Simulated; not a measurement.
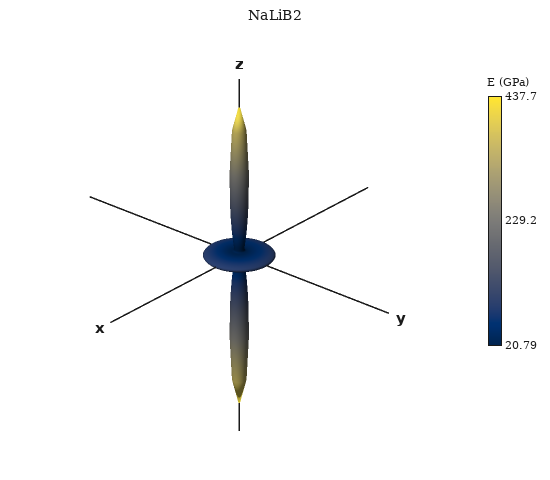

The plot gives the computed Young's modulus as a surface whose radius and colour give its value in each direction for NaLiB₂, space group P-6m2 (No. 187) (cell built by us, not taken from a database).

Structure:
```xyz
4
Lattice="4.4086 0.0000 0.0000 -2.2043 3.8180 0.0000 0.0000 0.0000 3.1563" Properties=species:S:1:pos:R:3 pbc="T T T"
Na    0.0000    2.5453    1.5781
Li    0.0000    0.0000    0.0000
B     2.2043    1.2727    0.0000
B     2.2043    1.2727    1.5781
```

Calculation: elastic stress-strain coefficients at zero temperature from small strains of the given cell, Voigt order xx yy zz yz xz xy, Cartesian axes of the cell vectors; plane waves with PAW datasets, Γ-centred k mesh. Level: PBE, no spin polarisation.

- wave cutoff: 420 eV
- k mesh: 12×12×12
- occupations: Fermi–Dirac
- smearing width: 0.15 eV
- ions: clamped
- strain amplitude: 0.005

### Between which limits does E lie over all directions?

Over all directions E runs from 21 to 438 GPa, a ratio of 21, a strong anisotropy.

### What is E along the Cartesian axes and along their diagonal?

E is 94 GPa along x, 94 GPa along y and 438 GPa along z, and 22 GPa along the body diagonal x + y + z.

Caveats: metal sensitive to the k mesh.

The computed values:

Stiffness matrix C (GPa), Voigt order:
```json
{"": "xx", "xx": "99.6", "yy": "22.2", "zz": "-15.0", "yz": "0.0", "xz": "0.0", "xy": "0.0"}
{"": "yy", "xx": "22.2", "yy": "99.6", "zz": "-15.0", "yz": "0.0", "xz": "0.0", "xy": "0.0"}
{"": "zz", "xx": "-15.0", "yy": "-15.0", "zz": "441.4", "yz": "0.0", "xz": "0.0", "xy": "0.0"}
{"": "yz", "xx": "0.0", "yy": "0.0", "zz": "0.0", "yz": "5.6", "xz": "0.0", "xy": "0.0"}
{"": "xz", "xx": "0.0", "yy": "0.0", "zz": "0.0", "yz": "0.0", "xz": "5.6", "xy": "0.0"}
{"": "xy", "xx": "0.0", "yy": "0.0", "zz": "0.0", "yz": "0.0", "xz": "0.0", "xy": "38.7"}
```

The PBE elastic-constant run behind this (4 atoms in its input) took 2.4 min on one thread (processor not recorded). The program was a development build.
